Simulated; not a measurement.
Run report: Es, atomic calculation

System: atomic einsteinium (Es) in the configuration [Rn] 5f10 6d2 7s1 (5f5/2: 6, 5f7/2: 4, 6d3/2: 2).
Method: Dirac Kohn-Sham, PBE, spin-unpolarised, spherical densities, point nucleus (the in-house radial solver).

## Input
```
Z 99
configuration [Rn] 5f10 6d2 7s1
relativity Dirac
functional pbe,pbe
spin unpolarised
j_filling energy
nucleus point
c 137.035999084
```

Energies in input and log are in hartree, lengths in bohr.

Hardware: 1 CPU thread, shared host.

## Output
```
1s1/2   1   2.0000       -5107.26368334
2s1/2   1   2.0000        -981.45318745
2p1/2   1   2.0000        -947.97766849
2p3/2   1   4.0000        -743.73728874
3s1/2   1   2.0000        -253.46128444
3p1/2   1   2.0000        -238.35586312
3p3/2   1   4.0000        -190.38557471
3d3/2   1   4.0000        -167.40648835
3d5/2   1   6.0000        -158.13660128
4s1/2   1   2.0000         -67.32829252
4p1/2   1   2.0000         -60.39956481
4p3/2   1   4.0000         -47.43641049
4d3/2   1   4.0000         -36.71179555
4d5/2   1   6.0000         -34.40216991
4f5/2   1   6.0000         -20.27261397
4f7/2   1   8.0000         -19.63529203
5s1/2   1   2.0000         -15.49593974
5p1/2   1   2.0000         -12.66756726
5p3/2   1   4.0000          -9.34029334
5d3/2   1   4.0000          -5.25202258
5d5/2   1   6.0000          -4.75824571
5f5/2   1   6.0000          -0.31754123
5f7/2   1   4.0000          -0.24883526
6s1/2   1   2.0000          -2.22653792
6p1/2   1   2.0000          -1.38374998
6p3/2   1   4.0000          -0.85881715
6d3/2   1   2.0000          -0.05764936
6d5/2   1   0.0000          -0.03845763
7s1/2   1   1.0000          -0.16293250
Etot -34006.88244097527
Ekin 43769.94647847854
Encl -89757.16956513507
Eh 12530.729688188665
Exc -550.3890425073972
err 1.2265638074953663e-08
it 15
```

## Slater integrals of the outer shells (hartree)

```tsv
integral	value
F0(6d3/2,6d3/2)	0.2845
F2(6d3/2,6d3/2)	0.1373
F4(6d3/2,6d3/2)	0.0874
F0(6d3/2,7s1/2)	0.2557
G2(6d3/2,7s1/2)	0.1049
F0(6d3/2,5f7/2)	0.3784
F2(6d3/2,5f7/2)	0.1035
F4(6d3/2,5f7/2)	0.0520
G1(6d3/2,5f7/2)	0.0594
G3(6d3/2,5f7/2)	0.0423
G5(6d3/2,5f7/2)	0.0312
F0(6d3/2,5f5/2)	0.3799
F2(6d3/2,5f5/2)	0.1004
F4(6d3/2,5f5/2)	0.0496
```

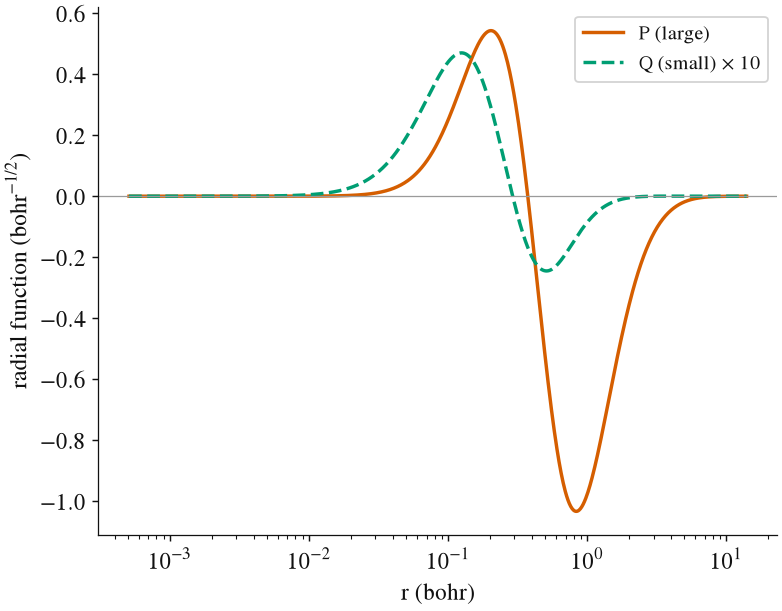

Figure 1. The large and small radial components of the 5f5/2 spinor. The spinor has κ = 3: the large component has l = 3 and 1 radial node (r = 0.374 bohr), the small one has l = 2. The small component carries 0.051 % of the norm; ⟨r⟩ = 1.10 bohr and the eigenvalue is −8.64 eV.

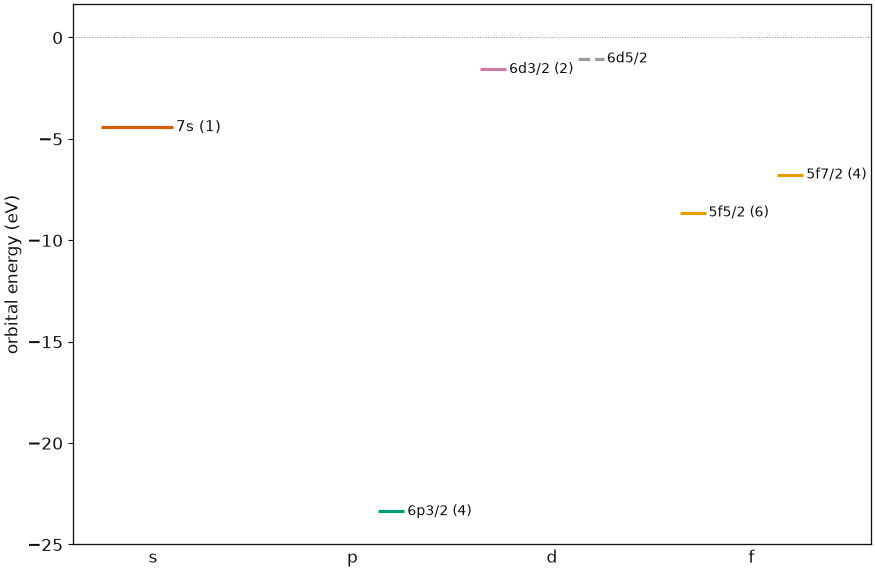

Figure 2. The outer levels are drawn by angular momentum (occupations in brackets, the lower j at the left of each column, empty levels dashed). The highest occupied level is 6d3/2 at −1.57 eV. From the top down the occupied levels run 6d3/2 (−1.57 eV), 7s (−4.43 eV), 5f7/2 (−6.77 eV), 5f5/2 (−8.64 eV), 6p3/2 (−23.4 eV). The lowest empty level drawn is 6d5/2 at −1.05 eV. Spin-orbit splittings: 6d 0.522 eV, 5f 1.87 eV.

## Results in brief

```tsv
quantity	value
outcome	converged
total energy	−34006.8824 hartree
kinetic energy	43769.9465 hartree
electron–nucleus energy	−89757.1696 hartree
Hartree energy	12530.7297 hartree
exchange–correlation energy	−550.389043 hartree
radius at density 0.001 e/bohr³	5.03 bohr
SCF iterations	15
```

The run behind this took 0.33 s (wall time) on one thread (processor not recorded).
